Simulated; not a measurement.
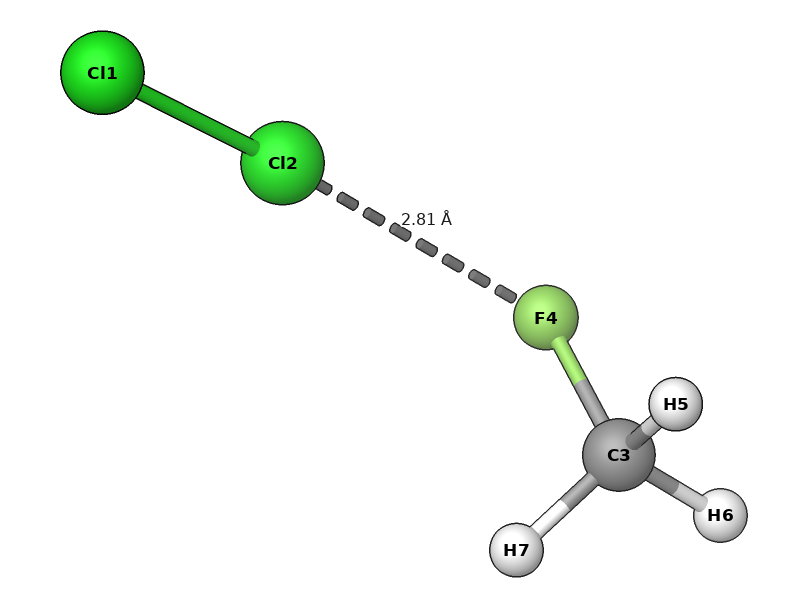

Two molecules or ions; the broken line marks their closest contact (measured against van der Waals radii). Computed geometry: PBE0-D4/def2-TZVP optimisation. Program: an electronic-structure code.

**Which two species are they?**

Cl2 and CH3F (`CF.ClCl`).

Give the counterpoise-corrected interaction energy (kJ/mol, monomers kept as in the pair) with CCSD(T)/CBS (MP2 limit from def2-TZVPPD and def2-QZVPPD plus CCSD(T) − MP2); PBE0-D4/def2-TZVPPD; PBE-D4/def2-TZVPPD; RHF-CCSD(T) (frozen core)/def2-TZVPPD.

| level | interaction energy (kJ/mol) |
| --- | --- |
| CCSD(T)/CBS (MP2 limit from def2-TZVPPD and def2-QZVPPD plus CCSD(T) − MP2) | −8.4 |
| PBE0-D4/def2-TZVPPD | −8.5 |
| PBE-D4/def2-TZVPPD | −9.8 |
| RHF-CCSD(T) (frozen core)/def2-TZVPPD | −7.1 |

Time and hardware: 9 of the runs behind this (inputs of 2 to 7 atoms) took 0.45 to 23 s of wall time each (median 0.65 s), on 4 threads of AMD EPYC 9R45. The hosts were shared with other jobs. The program was a development build.
